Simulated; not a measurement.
## SiO$_{2}$: single-point calculation

The run: single-point calculation of SiO$_{2}$ (slab, 3 atoms in the cell). Method and program: DFT, PBE, plane waves, PAW, no spin polarisation.

The geometry comes from this level: r2SCAN. It belongs to a series of runs on one base structure; here: drawn settings.

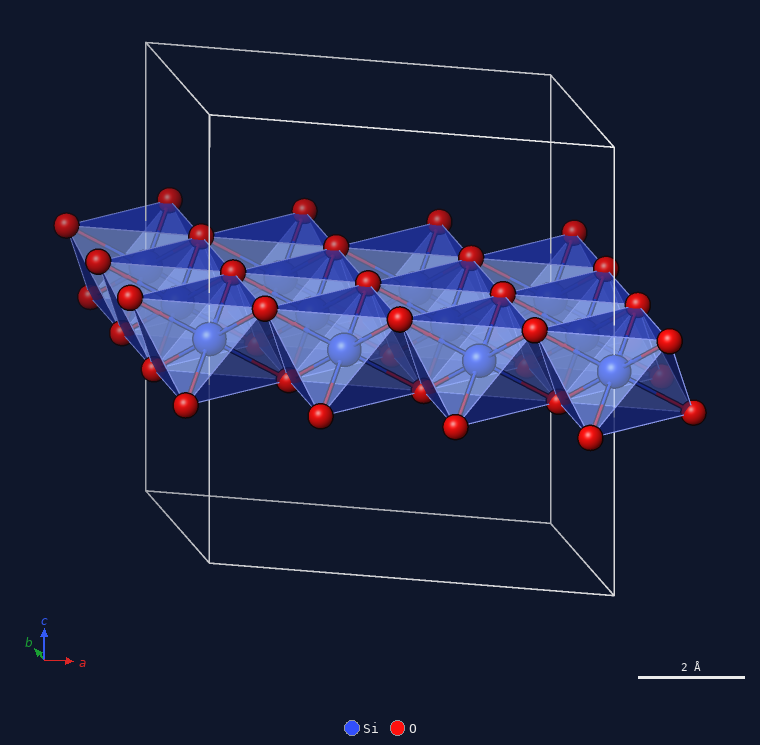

The structure as given in the input (polyhedral view of the 3 × 2 repeat of the cell, with the vacuum cut short, seen slightly off an axis; polyhedra are completed across the faces of the cell).

Input
```yaml
crystal:
  lattice:
    - [2.6723936084, 0.0, 0.0]
    - [-1.3361968042, 2.3143607538, 0.0]
    - [0.0, 0.0, 27.8288401864]
  atoms:
    - { symbol: Si, position: [0.0, 0.0, 0.3234055009] }
    - { symbol: O, position: [0.3333333333, 0.6666666667, 0.3558442254] }
    - { symbol: O, position: [0.6666666667, 0.3333333333, 0.2909667764] }
  periodic: [true, true, false]
kpoints:
  mp_grid: { grid: [6, 6, 1] }
hamiltonian:
  xc: pbe
scf:
  occupations: { method: fixed }
output:
  optics:
    e_range: [2, 15]
    de: 0.1
    sigma: 0.4
    scissors: 2.5
    scheme: gaussian
    bands: { spectra_wanted_up_to: 15 }
    kdotp_interpolation: "off"
```

Command:
```bash
dft run input.yaml --threads 4 --pin off --max-ram 5529MiB --backend cpu --events-out ev --progress --plain --runs-dir out
```

What the program printed
```
Engine: dft, aarch64-unknown-linux-gnu
Pseudopotentials: kind: paw
Pseudopotential: Si, paw, valence charge 4, recommended cutoff 420 eV (normal), Si.paw
Pseudopotential: O, paw, valence charge 6, recommended cutoff 420 eV (normal), O.paw
Functional definition: PBE
  parameter kappa = 0.804
  parameter beta = 0.06672455060314922
  exchange = pbe_x(kappa = kappa, mu = beta*pi^2/3)
  correlation = pbe_c(beta = beta)
Crystal: 3 atoms, lattice volume = 172.118 Å³
Basis set: ecut = 420 eV, 3399 PW (Γ)
Bands: 12, of which v1, the nominal top of the filled ones, is band 8 counted from 1 (7 counted from 0)
Symmetry: 12 space group operations
Space group: P-3m1 (ITA 164), of the structure as read, at distance tolerance 5.6e-5 Å
k-points: 7 of 36
Non-local potential: Si, projectors of the file, l = 0: 2, l = 1: 2, l = 2: 2
Non-local potential: O, projectors of the file, l = 0: 2, l = 1: 2, l = 2: 1
PAW form: soft (Blöchl's): semilocal exchange-correlation on the pseudo side does not see the compensation charge
PAW one-centre angular grid: Si, 110 points (default); XC on 64 Gauss nodes
PAW one-centre angular grid: O, 110 points (default); XC on 64 Gauss nodes
Initial density: superposition of atomic densities (neutral atoms: chi_scale 0, normalization atom), corrected by the library's trained network
Initial wavefunctions: pseudopotential atomic-orbital guess
Functional: x = pbe(κ = 0.804, μ = 0.2195149727645171), c = pbe(β = 0.06672455060314922)
SCF iter   1: F=—  HF=-1773.126134 eV  |F-HF|=—  |Δ(HF+E_count)|=         —  Δρ=1.51e-3  dr2=4.38e-3  ethr=1.77e-3  ⟨swp⟩=8.9  Hψ=743  notcnv=0  defer=13
preconditioner: auto → none  [insulator: Δε(μ)=6.941 eV  Ē_g=17.991 eV  n_scr=16 (ndim 8)  ℏωp=11.3 eV  f_vac=0.820  ε∞_Penn≈1.4]
SCF iter   2: F=—  HF=-1773.126068 eV  |F-HF|=—  |Δ(HF+E_count)|=   6.66e-5  Δρ=5.97e-4  dr2=2.29e-4  ethr=2.74e-5  ⟨swp⟩=5.4  Hψ=306  notcnv=0  defer=14
SCF iter   3: F=—  HF=-1773.126443 eV  |F-HF|=—  |Δ(HF+E_count)|=   3.76e-4  Δρ=2.57e-4  dr2=4.62e-5  ethr=1.43e-6  ⟨swp⟩=4.9  Hψ=199  notcnv=0  defer=14
SCF iter   4: F=—  HF=-1773.126671 eV  |F-HF|=—  |Δ(HF+E_count)|=   2.28e-4  Δρ=5.96e-5  dr2=4.62e-6  ethr=2.89e-7  ⟨swp⟩=5.6  Hψ=228  notcnv=0  defer=14
SCF iter   5: F=—  HF=-1773.126671 eV  |F-HF|=—  |Δ(HF+E_count)|=   5.36e-7  Δρ=1.51e-5  dr2=1.74e-7  ethr=2.89e-8  ⟨swp⟩=3.4  Hψ=189  notcnv=0  defer=14
SCF iter   6: F=—  HF=-1773.126669 eV  |F-HF|=—  |Δ(HF+E_count)|=   1.93e-6  Δρ=8.35e-6  dr2=8.27e-8  ethr=1.09e-9  ⟨swp⟩=3.7  Hψ=212  notcnv=0  defer=14
SCF iter   7: F=—  HF=-1773.126669 eV  |F-HF|=—  |Δ(HF+E_count)|=   2.21e-8  Δρ=2.45e-6  dr2=7.15e-9  ethr=5.17e-10  ⟨swp⟩=2.9  Hψ=151  notcnv=0  defer=14
SCF iter   8: F=—  HF=-1773.126669 eV  |F-HF|=—  |Δ(HF+E_count)|=   2.17e-9  Δρ=4.51e-7  dr2=2.36e-10  ethr=4.47e-11  ⟨swp⟩=3.3  Hψ=174  notcnv=0  defer=14
SCF iter   9: F=-1773.126669 eV  HF=-1773.126669 eV  |F-HF|=2.00e-11  |Δ(HF+E_count)|=  6.68e-11  Δρ=4.27e-8  dr2=2.30e-12  ethr=1.00e-12  ⟨swp⟩=22.9  Hψ=939  notcnv=0
SCF 1 converged in 9 iterations: F = -1773.126669 eV  dr2 = 2.30e-12
  greatest PAW one-centre occupation: 0.866 electrons in one spin orbital (limit 2), on the O atom at site 2 (counted from 0), in its partial waves of l = 0
```

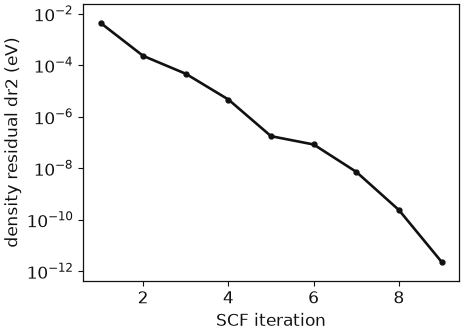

Convergence of the self-consistent field: density residual dr2 against the SCF iteration. The residual falls at every step.

```
NSCF: frozen V_eff on 7 k-points
NSCF: frozen V_eff on 1 k-points
NSCF: frozen V_eff on 1 k-points
NSCF: frozen V_eff on 1 k-points
SCF converged after 9 iterations
Free energy (F): -1773.126669 eV
Harris-Foulkes:  -1773.126669 eV  (|F-HF|=2.00e-11)
Internal energy: -1773.126669 eV  (E = F + TS)
E sigma→0 (E₀):  -1773.126669 eV
Fermi energy:    -8.938514 eV
--- Per-component energies (eV) ---
  E_band       = -255.251108
  E_kinetic    = 406.394885
  E_local      = -22821.764909  (includes V_loc(G=0)·N_el)
  E_nonlocal   = 118.294036
  E_hartree    = 11178.698491
  E_xc         = -206.288741
  E_vxc        = -240.080582  (∫ρ·V_xc dr)
  E_paw        = -830.183901  (= ΣΔE_a)
  E_vpaw       = -75.496719  (= ΣTr[D̂ρ^β])
  E_aug_tail   = 0.005102  (compensation charges beyond the density's cutoff)
  E_ewald      = 10381.718369
  E_smearing   = -0.000000  (= −TS)
  E_closure    = 0.000000  (closes the sum)
  Σ components = -1773.126669   (vs F -1773.126669, Δ=0.00e0)
--- Band table (eV; the first three rows and the last of 7) ---
  k-point 0: bands = ["-30.2103", "-26.2900", "-13.4817", "-10.9614", "-10.9614", "-9.8247", "-9.8247", "-9.5567", "-1.9809 (-1.9809°)", "-0.4045 (-0.4066°)", "-0.0764", "-0.0615"]
  k-point 1: bands = ["-29.7227", "-26.1100", "-13.3937", "-12.9939", "-11.5524", "-11.0546", "-9.8356", "-9.0243", "-0.6308 (-0.6308°)", "0.2937 (0.2921°)", "0.6597", "1.0215"]
  k-point 2: bands = ["-28.4346", "-25.8995", "-15.8838", "-14.2256", "-12.4003", "-11.3768", "-10.0947", "-9.1841", "-0.0287", "1.3092 (1.3092°)", "2.4985", "3.0052"]
  k-point 6: bands = ["-26.4976", "-26.4976", "-16.7393", "-14.5852", "-14.5852", "-12.9214", "-9.5576", "-9.5576", "2.1555", "5.2619", "5.3337", "5.5107"]
  ° read free of the cell's end (the report's vacuum.weakly_bound_levels)
```

File optics_head.txt
```
# E[eV]	eps2_xx	eps2_yy	eps2_zz	eps2_xy	eps2_xz	eps2_yz	eps1_xx	eps1_yy	eps1_zz	eps1_xy	eps1_xz	eps1_yz	loss_summed_bands_xx	loss_summed_bands_yy	loss_summed_bands_zz	eps1_completed_xx	eps1_completed_yy	eps1_completed_zz	eps2_completed_xx	eps2_completed_yy	eps2_completed_zz	loss_completed_xx	loss_co
# format = dft-optics/6
# eps_inf(xx yy zz) = 1.320796 1.320796 1.255224
# eps_inf_bands = all
# eps_inf_summed_bands(xx yy zz) = 1.290265 1.290265 1.214632
# eps_inf_completed(xx yy zz) = 1.320796 1.320796 1.255224
# k_sum = mesh_points (output.optics.kdotp_interpolation: off)
# eps_inf_relative_error = 0.0345
# f_sum_n_eff(xx yy zz) = 8.475714 8.475714 7.299734 of n_electrons = 16.000000
# f_sum_n_eff_momentum_only(xx yy zz) = 9.612799 9.612799 8.348714
# loss_f_sum_n_eff(xx yy zz) = 9.946340 9.946340 8.467505
# perfect_screening_sum(xx yy zz) = 0.224966 0.224966 0.176706
# perfect_screening_sum_on_rows(xx yy zz) = 0.224966 0.224966 0.176706
# the maxima of the summed bands' own loss function (the loss_summed_bands columns) are measured between the rows too: peak_sampling_summed_bands says what part of their heights the rows count for, and missed_extrema_summed_bands lists those of which they count for under four fifths, the half width
# peak_sampling_summed_bands_xx(least_part_sampled least_sampled_at_ev n_extrema n_missed) = 9.993940e-1 14.080439021843405 3 0
# peak_sampling_summed_bands_yy(least_part_sampled least_sampled_at_ev n_extrema n_missed) = 9.993940e-1 14.080439021843407 3 0
# peak_sampling_summed_bands_zz(least_part_sampled least_sampled_at_ev n_extrema n_missed) = 9.978840e-1 10.982188907388249 2 0
# peak_sampling_completed and missed_extrema_completed say the same of the loss function that is bounded in the bands left out (the loss_completed columns), of its maxima between two points that are bounded alone
# peak_sampling_completed_xx(least_part_sampled least_sampled_at_ev n_extrema n_missed) = 9.993736e-1 14.079929845573755 3 0
# peak_sampling_completed_yy(least_part_sampled least_sampled_at_ev n_extrema n_missed) = 9.993736e-1 14.079929845573755 3 0
# peak_sampling_completed_zz(least_part_sampled least_sampled_at_ev n_extrema n_missed) = 9.970865e-1 10.979061693661777 2 0
# n_bands = 25
# n_bands_set_by = photon_energy
# the loss_summed_bands columns' heights are not shown to be converged in n_bands (drawn for output.optics.bands)
# valid_up_to_ev = 19.439837
# least_direct_gap_ev = 7.575760e0 at k(fractional) = 0.000000 0.000000 0.000000, k_point = 0, channel = 0, bands = 7 8 (counted from 0)
# evaluated_top_ev = 43.900000
# all_electron_strengths = true
# band_completion = completed
# the eps1, eps2 and loss_summed_bands columns, and eps_inf_summed_bands or eps1_interband_at_0, are the summed bands' own on every row. eps_inf is eps_inf_completed where that is given along all three axes. loss_summed_bands is the loss function of that eps1 and eps2 (beside carriers the total's).
# response = whole
# tolerance = 0.01
# method = lanczos_chains
# lanczos_steps = 8
# chains_run = together
# ended_by = wanted_rows_settled
# boundable_up_to_ev = 19.439829
# wanted_up_to_ev = 15.000000
# the run works to bound the rows up to wanted_up_to_ev and no higher ones, so that a peak of the completed columns over that energy may read nan with no warning: a higher spectra_wanted_up_to under output.optics.bands (a deck at auto types it in the place of auto) has the run work for it too
# bound_at_0(xx yy zz) = bounded bounded bounded
# rows_by_bound_xx(bounded bounds_too_wide limited_by_band_error limited_by_mesh_spread above_boundable_range not_finite) = 131 0 0 0 0 0
# rows_by_bound_yy(bounded bounds_too_wide limited_by_band_error limited_by_mesh_spread above_boundable_range not_finite) = 131 0 0 0 0 0
# rows_by_bound_zz(bounded bounds_too_wide limited_by_band_error limited_by_mesh_spread above_boundable_range not_finite) = 131 0 0 0 0 0
# bounded_ranges_ev_xx = 2.000000-15.000000
# bounded_ranges_ev_yy = 2.000000-15.000000
# bounded_ranges_ev_zz = 2.000000-15.000000
```

Results in brief

| quantity | value |
| --- | --- |
| outcome | converged |
| electrons treated | 16 |
| free energy | −1773.1267 eV |
| Fermi energy | −8.939 eV |
| gap on the k-point mesh | 6.96 eV |
| hardware | 4 threads of Arm Neoverse N1, 60 GiB of memory available, shared host |
| wall time | 3.6 s (CPU time 11 s) |
| peak memory | 0.36 GiB |

Remarks

Settings chosen away from the usual ones: drawn settings.
